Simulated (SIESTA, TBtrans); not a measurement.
# Transport through 17 atomic layers of AlAs(001), As-terminated, between Au(100) leads (relaxed at zero bias, lead layers held), part 3 of 3

A study of how the conductance of 17 atomic layers of AlAs(001), As-terminated, between Au(100) leads (relaxed at zero bias, lead layers held) changes with the level of theory. The current runs along the third cell vector; the first and last atoms are layers of the leads.

SIESTA 5.4.2 and TBtrans 5.4.2; PBE, numerical atomic orbitals (DZP), PseudoDojo norm-conserving files converted to PSML; other levels are named step by step (the session's first sound run).

So far, conductance (G₀): step 5 (transmission at zero bias, case PBE, DZP, periodic) 3.6e-4. Also open channels of the lead: step 5 1.92.

## 6. Self-consistent junction, 0 V, case basis SZP

This step: PBE, numerical atomic orbitals (SZP), PseudoDojo norm-conserving files converted to PSML; periodic run of the junction (SIESTA 5.4.2).

Changed here: basis SZP. A smaller basis is cheaper as a rule and a larger one more complete; the conductance shows what that is worth. The electrode was run again at this level first.

The input, DEV.fdf:

```
SystemLabel DEV
NumberOfAtoms 43
NumberOfSpecies 3
%block ChemicalSpeciesLabel
  1 79 Au
  2 33 As
  3 13 Al
%endblock ChemicalSpeciesLabel
LatticeConstant 1.0 Ang
%block LatticeVectors
  4.170000 0.000000 0.000000
  0.000000 4.170000 0.000000
  0.000000 0.000000 50.543867
%endblock LatticeVectors
AtomicCoordinatesFormat Ang
%block AtomicCoordinatesAndAtomicSpecies
  0.000000 0.000000 1.042500 1
  2.085000 2.085000 1.042500 1
  2.085000 0.000000 3.127500 1
  0.000000 2.085000 3.127500 1
  0.000000 0.000000 5.212500 1
  2.085000 2.085000 5.212500 1
  2.085000 0.000000 7.297500 1
  0.000000 2.085000 7.297500 1
  -0.000000 0.000000 9.330332 1
  2.085000 2.085000 9.313141 1
  2.085000 0.000000 11.259660 1
  -0.000000 2.085000 11.545938 1
  0.000000 0.000000 13.177997 2
  2.085000 -0.000000 14.521604 3
  2.085000 2.085000 15.877892 2
  0.000000 2.085000 17.265709 3
  -0.000000 -0.000000 18.655027 2
  2.085000 0.000000 20.048687 3
  2.085000 2.085000 21.445948 2
  -0.000000 2.085000 22.839656 3
  0.000000 -0.000000 24.234665 2
  2.085000 -0.000000 25.625889 3
  2.085000 2.085000 27.017647 2
  -0.000000 2.085000 28.410983 3
  -0.000000 -0.000000 29.801027 2
  2.085000 -0.000000 31.188842 3
  2.085000 2.085000 32.573362 2
  0.000000 2.085000 33.930576 3
  0.000000 -0.000000 35.275034 2
  2.085000 -0.000000 36.914571 1
  -0.000000 2.085000 37.209041 1
  0.000000 0.000000 39.145379 1
  2.085000 2.085000 39.164361 1
  2.085000 -0.000000 41.201249 1
  0.000000 2.085000 41.201701 1
  0.000000 0.000000 43.246367 1
  2.085000 2.085000 43.246367 1
  2.085000 0.000000 45.331367 1
  0.000000 2.085000 45.331367 1
  0.000000 0.000000 47.416367 1
  2.085000 2.085000 47.416367 1
  2.085000 0.000000 49.501367 1
  0.000000 2.085000 49.501367 1
%endblock AtomicCoordinatesAndAtomicSpecies
XC.Functional GGA
XC.Authors PBE
PAO.BasisSize SZP
PAO.EnergyShift 0.01 Ry
PAO.SplitNorm 0.15
Mesh.Cutoff 300 Ry
ElectronicTemperature 300 K
Spin non-polarized
MaxSCFIterations 200
SCF.MustConverge true
SCF.DM.Tolerance 0.0001
SCF.H.Tolerance 0.001 eV
SCF.Mixer.Method Pulay
SCF.Mixer.Weight 0.05
SCF.Mixer.History 10
WriteMullikenPop 1
%block kgrid.MonkhorstPack
  6 0 0 0.0
  0 6 0 0.0
  0 0 2 0.0
%endblock kgrid.MonkhorstPack
%block TS.Elecs
  Left
  Right
%endblock TS.Elecs
%block TS.Elec.Left
  HS ELEC.TSHS
  DM-init bulk
  chemical-potential Left
  semi-inf-direction -A3
  electrode-position 1
  bulk true
  Eta 0.0001 eV
  Out-of-core true
  tbt.Out-of-core false
%endblock TS.Elec.Left
%block TS.Elec.Right
  HS ELEC.TSHS
  DM-init bulk
  chemical-potential Right
  semi-inf-direction +A3
  electrode-position end -1
  bulk true
  Eta 0.0001 eV
  Out-of-core true
  tbt.Out-of-core false
%endblock TS.Elec.Right
%block TS.ChemPots
  Left
  Right
%endblock TS.ChemPots
%block TS.ChemPot.Left
  mu V/2
  contour.eq
    begin
      C-Left
      T-Left
    end
%endblock TS.ChemPot.Left
%block TS.Contour.C-Left
  part circle
  from -130.0 eV + V/2 to -10 kT + V/2
  points 40
  method g-legendre
%endblock TS.Contour.C-Left
%block TS.Contour.T-Left
  part tail
  from prev to inf
  points 10
  method g-fermi
%endblock TS.Contour.T-Left
%block TS.ChemPot.Right
  mu -V/2
  contour.eq
    begin
      C-Right
      T-Right
    end
%endblock TS.ChemPot.Right
%block TS.Contour.C-Right
  part circle
  from -130.0 eV - V/2 to -10 kT - V/2
  points 40
  method g-legendre
%endblock TS.Contour.C-Right
%block TS.Contour.T-Right
  part tail
  from prev to inf
  points 10
  method g-fermi
%endblock TS.Contour.T-Right
TS.Elecs.Neglect.Principal true
TS.Contours.Eq.Pole 2.5 eV
%block TS.Contours.nEq
  neq
%endblock TS.Contours.nEq
%block TS.Contour.nEq.neq
  part line
  from -|V|/2 - 5 kT to |V|/2 + 5 kT
  delta 0.02 eV
  method mid-rule
%endblock TS.Contour.nEq.neq
Diag.ParallelOverK true
SaveElectrostaticPotential true
DM.UseSaveDM true
SolutionMethod diagon
TS.HS.Save true
```

The run is started by

```bash
> OMP_NUM_THREADS=1 mpirun -n 4 siesta DEV.fdf > szp.scf0.out
```

The log of the run:

```text
[...]
initatomlists: Number of atoms, orbitals, and projectors:     43   536   956
siesta: k-grid: Number of k-points = 46
Attempting to read DM from file... Failed...
InitMesh: MESH = 48 x 48 x 540 = 1244160
[...]
iscf     Eharris(eV)        E_KS(eV)     FreeEng(eV)     dDmax    Ef(eV) dHmax(eV)
[...]
scf:   25  -131276.215808  -131276.215806  -131276.232492  0.000062 -2.636777  0.005443
   scf:   26  -131276.215805  -131276.215806  -131276.232495  0.000053 -2.637090  0.002999
   scf:   27  -131276.215802  -131276.215804  -131276.232497  0.000033 -2.637299  0.001470
   scf:   28  -131276.215803  -131276.215803  -131276.232497  0.000008 -2.637339  0.000660
[...]
SCF Convergence by DM+H criterion
max |DM_out - DM_in|         :     0.0000079992
max |H_out - H_in|      (eV) :     0.0006597610
SCF cycle converged after 28 iterations
siesta:         Total = -131276.215803
siesta:         Fermi =      -2.637339
Job completed
```

Run time: 4.9 min. Hardware: 4 MPI ranks of Arm Neoverse V1, shared host; peak memory 1.4 GiB.

Numbers from this step:

```
free energy  : -131276.2325 eV
Fermi energy : -2.637 eV
orbitals     : 536
lead step    : -0.01480 eV
```

Counted from each run's Fermi level, the end layer's on-site energies lie 0.015 eV from those of the bulk electrode, a small step on average. The largest force on an atom between the electrode layers is 0.91 eV/Å.

## 7. T(E) at 0 V, case basis SZP

This step: PBE, numerical atomic orbitals (SZP), PseudoDojo norm-conserving files converted to PSML; Hamiltonian of the periodic cell between leads' self-energies (TBtrans 5.4.2).

The input, TBT.fdf:

```
TS.Voltage 0 eV
TBT.HS DEV.TSHS
%block TBT.k
  12 0 0 0.0
  0 12 0 0.0
  0 0 1 0.0
%endblock TBT.k
%block TBT.Contour.line
  from -1.02 eV to 1.02 eV
  delta 0.04 eV
  method mid-rule
%endblock TBT.Contour.line
TBT.T.Bulk true
TBT.DOS.Gf true
TBT.T.Eig 0
TBT.Elecs.Eta 0.0001 eV
%include DEV.fdf
```

The run is started by

```bash
> OMP_NUM_THREADS=1 mpirun -n 4 tbtrans TBT.fdf > szp.tbt0.out
```

The log of the run:

```text
[set-up: chosen lines alone; mixer, timer, moment and ruler lines and repeats of a warning are left out throughout]
                           *  WELCOME TO TBtrans  *
reinit: Reading from file TBT.fdf
reinit: System Label: DEV
tbt: Number of transport k-points = 74
tbt: Electronic temperature (reference)             =  300.0000 K
tbt: No applied bias
tbt:           >> Electrodes <<
tbt: >> Left
tbt:   Chemical shift                               =    0.000000 eV
tbt:   Electronic temperature                       =  300.000000 K
[...]
tbt:   Electronic temperature                       =  300.000000 K
tbt:   Electrode self-energy imaginary Eta          =  0.1000E-03 eV
ts:              >> TBtrans contour <<
 Left principal cell is perfect!
 Right principal cell is perfect!
Region (27): [A]-device
  [ 9 -- 35 ]
  [ 1 -- 8 ]
  [ 9 -- 14 ]
  [ 36 -- 43 ]
  [ 29 -- 35 ]
Region (5): [TRI] device region
tbt: [memory] sum of electrode and sparse: 8.704 MB
tbt: Estimated file size of DEV.TBT.nc: 7.769 MB
[...]
Currents (ensure entire Fermi function window):
Left -> Right, V [V] / I [A]:  0.00000     V /  0.00000     A
Left -> Right, V [V] / P [W]:  0.00000     V /  0.00000     W
```

Run time: 2.4 min. Hardware: 4 MPI ranks; peak memory 0.21 GiB.

This step gave:

* transmission at the Fermi level: 3.20e-4
* open channels of the lead: 1.868
* conductance: 3.30e-4 G₀
* conductance per area: 1.47e11 S/m²

One spin. Table of transmission by energy, zero at the Fermi level:

```
energy (eV)  transmission
     -1.000       0.00698
     -0.800       0.00313
     -0.600       0.00103
     -0.400       0.00117
     -0.360       0.00327
     -0.280       0.00188
     -0.200        4.1e-4
      0.000        3.2e-4
      0.200        3.2e-4
      0.400        3.9e-4
      0.600        6.5e-4
      0.720       0.00183
      0.800       0.00189
      1.000       0.00785
```

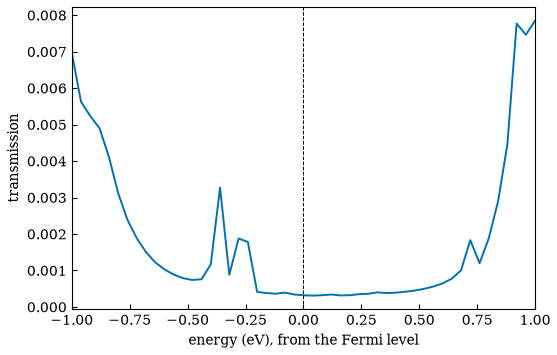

Transmission against energy.

The conductance is 3.3e-4 G0, 7.1 % under that of the case PBE, DZP, periodic. A single transverse k-point gives 62 % of T at the Fermi level, so the value hangs on the mesh. Per area that is a resistance of 6.80 Ω µm².

## 8. The ladder of levels

This step: transmission of one junction over levels of basis, functional and code, with cost (SIESTA post-processed).

The levels are set side by side. They share one geometry, unless a row names other leads, so they differ by the settings that each row names.

Times from shared hosts. Ladder, by row:

```csv
level,program,"T at E_F, sum over listed spins",conductance (G0),r.m.s. of T(E) from the first row,"core-minutes, all zero-bias steps"
"PBE, DZP, periodic",TBtrans,3.43e-4,3.55e-4,0,71.76
basis SZP,TBtrans,3.20e-4,3.30e-4,0.003719,29.48
```

1e-10 stands for smaller values and for energies where a level's lead has no channel. Transmission against energy, zero at the Fermi level:

```csv
energy (eV),"PBE, DZP, periodic",basis SZP
-1.000,0.0331,0.00698
-0.800,0.00357,0.00313
-0.600,0.00116,0.00103
-0.400,9.5e-4,0.00117
-0.360,0.00277,0.00327
-0.240,0.00439,0.00178
-0.200,4.6e-4,4.1e-4
0.000,3.4e-4,3.2e-4
0.200,3.5e-4,3.2e-4
0.400,4.5e-4,3.9e-4
0.600,9.1e-4,6.5e-4
0.800,0.00350,0.00189
1.000,0.00821,0.00785
```

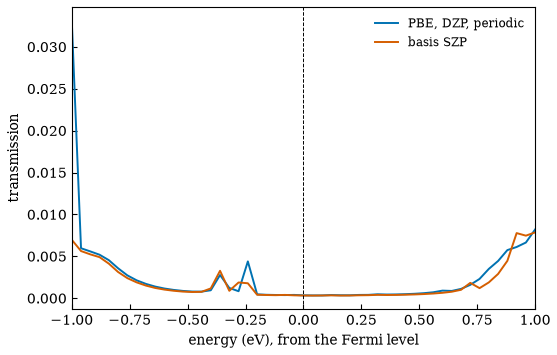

Transmission, plotted against energy.

## 9. Results

```json
{
 "conductance, PBE, DZP, periodic": "3.6e-4 G₀",
 "conductance, basis SZP": "3.3e-4 G₀",
 "largest force component left on a free atom in the relaxation shown, at its settings": "0.0436 eV/Å"
}
```

What this shows: The conductance is 3.6e-4 G0 by PBE, DZP, periodic and spans 3.3e-4 (basis SZP) to 3.6e-4 G0 (PBE, DZP, periodic) over the 2 levels of the ladder counted here; side tests aren't counted. So the choice hardly matters here. In the case PBE, DZP, periodic the junction passes 0.019 % of what the lead's channels allow, which is tunnelling. Among rungs that give a conductance the cost spans 29 to 72 core-minutes on shared hosts, where costs within about 30 % count as alike and the number of cycles enters too; among the ladder's rungs the cheapest within 10 % of the conductance by PBE, DZP, periodic is basis SZP, a match at the Fermi level that need not hold over the whole curve. In the case basis SZP T(E) doesn't run one way near the Fermi level; it lies from 3.1e-4 to 3.9e-4 within 0.08 eV. The transverse mesh and the energy step were not refined, so the conductance is not shown to be converged. The barrier is strained to the lead's lattice, with one termination and registry; semilocal functionals give it too small a gap. Spin-orbit coupling is left out. Of the session's 8 records, 1 is not shown: repeated electrode runs and relaxations, cycles of the same form as earlier ones, some side tests of settings, or summaries that rest on unsound runs.

[Logs are printed without paths, hosts, clocks, repeated set-up lines and the standing remarks that a program may print on its own settings, such as how far it seeks lower states.]

[Hosts, paths, dates, database ids (printed as entryN), source tags and the programs' standing remarks are cut or masked in the printed files.]

[The hand estimate by Mott's formula is printed only where it lies within 25 % of the full integral.]
